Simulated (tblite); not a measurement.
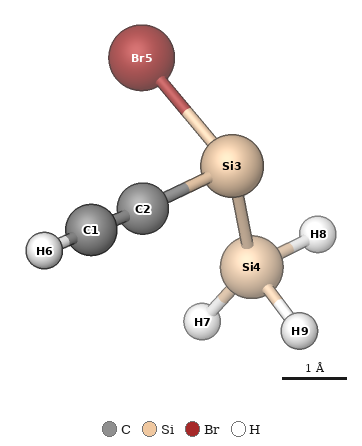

*The structure (ball-and-stick view, seen at a tilt; atoms are numbered from 1 in the order of the input).*

**C₂H₄BrSi₂ (charge −1): energy and gradient calculation**

- system: C₂H₄BrSi₂, charge −1, multiplicity 3
- method: IPEA1-xTB, U-SCC, ALPB solvent acetone (tblite 0.8.0)

The geometry is that of the parent species in another charge or spin state. The geometry comes from this level: GFN2-xTB.

Input file (script.py)
```python
import json
import numpy as np
from tblite.interface import Calculator

symbols = ["C", "C", "Si", "Si", "Br", "H", "H", "H", "H"]
numbers = np.array([6, 6, 14, 14, 35, 1, 1, 1, 1])
positions = np.array([  # bohr
    [-0.030538, 4.617924, 2.133992],
    [0.702600, 2.663626, 1.220102],
    [2.322965, -0.303188, 0.161534],
    [-0.930860, -2.928112, -0.667678],
    [3.542084, 1.540183, -3.998320],
    [-0.767720, 6.320113, 2.868907],
    [-3.422918, -2.917737, -1.956755],
    [0.217564, -5.270012, -1.714208],
    [-1.633177, -3.722798, 1.952427],
])

xtb = Calculator("IPEA1-xTB", numbers, positions, charge=-1, uhf=2)
xtb.set("verbosity", 0)
xtb.add("spin-polarization", 1.0)
xtb.add("alpb-solvation", "acetone")
wfn = xtb.singlepoint()

print(f"E(total): {wfn.get('energy') * 2625.4996:.8f} kJ/mol")
eps = np.atleast_2d(wfn.get("orbital-energies")) * 27.211386
occ = np.atleast_2d(wfn.get("orbital-occupations"))
filled = occ.sum(axis=0) if eps.shape[0] == 1 else occ[0]
homo = np.nonzero(filled > 0.5)[0].max()
print("  MO   occupation   energy/eV")
for i in range(max(0, homo - 4), min(eps.shape[1], homo + 5)):
    print(f"{i + 1:4d} {filled[i]:10.4f} {eps[0, i]:12.4f}")
mu = wfn.get("dipole") * 2.541746
print(f"dipole: {np.linalg.norm(mu):.4f} D, components " + " ".join(f"{c:.4f}" for c in mu))
q = wfn.get("charges")
g = wfn.get("gradient")
print("atom     charge      dE/dx        dE/dy        dE/dz   (Eh/bohr)")
for i, s in enumerate(symbols):
    print(f"{s:<2}{i + 1:<3} {q[i]:9.4f} {g[i, 0]:12.7f} {g[i, 1]:12.7f} {g[i, 2]:12.7f}")
print(f"gradient norm {np.linalg.norm(g):.6f} Eh/bohr")
out = {k: np.asarray(wfn.get(k)).tolist() for k in ("energy", "gradient", "charges", "dipole", "orbital-energies", "orbital-occupations")}
out.update(symbols=symbols, positions=(positions * 0.529177210903).tolist())
json.dump(out, open("results.json", "w"))
```

Command:
```bash
python script.py
```

The program's output
```
E(total): -39077.98157257 kJ/mol
  MO   occupation   energy/eV
  11     1.0000     -11.0957
  12     1.0000     -10.6981
  13     1.0000     -10.5014
  14     1.0000      -9.3413
  15     1.0000      -6.8534
  16     0.0000      -6.3180
  17     0.0000      -5.3303
  18     0.0000      -4.8144
  19     0.0000      -4.3835
dipole: 4.8102 D, components -2.9969 2.0133 3.1786
atom     charge      dE/dx        dE/dy        dE/dz   (Eh/bohr)
C 1     -0.0923    0.0137114   -0.0251623   -0.0131246
C 2     -0.0932   -0.0335356    0.0434173    0.0089972
Si3     -0.2604    0.0317688   -0.0363567    0.0373258
Si4     -0.1045   -0.0160249    0.0205678   -0.0169051
Br5     -0.1896    0.0000605    0.0091883   -0.0196243
H 6      0.0540    0.0006447   -0.0011084    0.0006044
H 7     -0.0911   -0.0158520   -0.0053010   -0.0066810
H 8     -0.1084    0.0107312   -0.0083166   -0.0066181
H 9     -0.1145    0.0084958    0.0030715    0.0160256
gradient norm 0.100678 Eh/bohr
```

Key numbers

```json
{"quantity": "outcome", "value": "converged"}
{"quantity": "total energy", "value": "−14.884017 hartree"}
{"quantity": "basis functions", "value": "45"}
{"quantity": "largest force", "value": "3.138 eV/Å"}
{"quantity": "hardware", "value": "1 thread of Arm Neoverse N1, 98 GiB of memory available, shared host"}
{"quantity": "peak memory", "value": "0.11 GiB"}
```

Timing: the tblite run behind this (9 atoms in its input) needed 0.22 s (wall time) on one thread of Arm Neoverse N1. The machine was shared with other jobs, which can slow a run.
